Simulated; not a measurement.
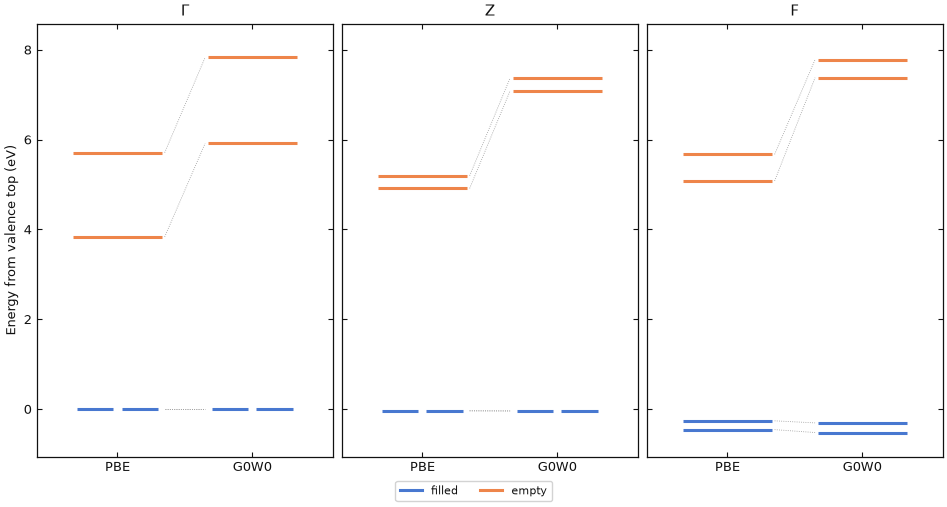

Levels at Γ, Z and F in PBE and in G0W0, each set counted from its own valence top. In reduced coordinates of the cell that was run, Z is (0.5, 0.5, 0.5) and F is (0.5, 0.5, 0).

System: K₂IBr (ordered alloy on rocksalt lattice), space group R-3m, 4 atoms in the primitive cell, relaxed with r2SCAN; a = 4.837 Å, c = 23.760 Å (hexagonal axes). Starting point: PBE, built-in PAW set, no spin polarisation, no spin-orbit coupling, 4×4×4 k mesh, 420 eV cutoff, fixed occupations. Many-body step: G0W0 with empty bands 260, screening cutoff 80 eV and frequency treatment contour deformation.

> What does G0W0 do to the gap?

Over the k points that were corrected, the smallest gap goes from 3.84 eV in PBE (direct at Γ) to 5.92 eV in G0W0 (direct at Γ), a change of +2.08 eV (+54 %).

> What are the quasiparticle weights at the band edges?

The quasiparticle weight (renormalisation factor) lies between 0.80 and 0.85 for the top filled and first empty levels.

> Is the correction a rigid shift of the empty levels?

Counted from the valence top, the lowest empty level moves by +2.08 eV at Γ, +2.17 eV at Z and +2.30 eV at F; over the 13 points that were corrected the shifts run from +2.08 to +2.33 eV: a spread of 0.25 eV on a mean of 2.24 eV, so one scissor shift describes this level only roughly. The top filled level also moves against the valence top, by −0.08 eV at (0.00, 0.25, −0.50).

| k point | PBE direct gap (eV) | G0W0 direct gap (eV) |
| --- | --- | --- |
| Γ | 3.83 | 5.92 |
| Z | 4.95 | 7.13 |
| F | 5.34 | 7.68 |

Spin-orbit coupling is left out, which matters for I and Br. The k mesh is thin for GW. The cell was built by a generator and needn't be a form met in nature. Bands, cutoffs and mesh are finite, so these values aren't at the basis limit.

Timing: the run behind this (4 atoms in its input) took 5.2 min of wall time on 2 threads of Arm Neoverse V1, with a peak memory of 0.82 GiB. Command: `dft run input.yaml --threads 2 --pin off --max-ram 3686MiB --backend cpu --events-out ev --progress --plain --runs-dir out`. The host was shared, so the time is rough. The program was a development build.
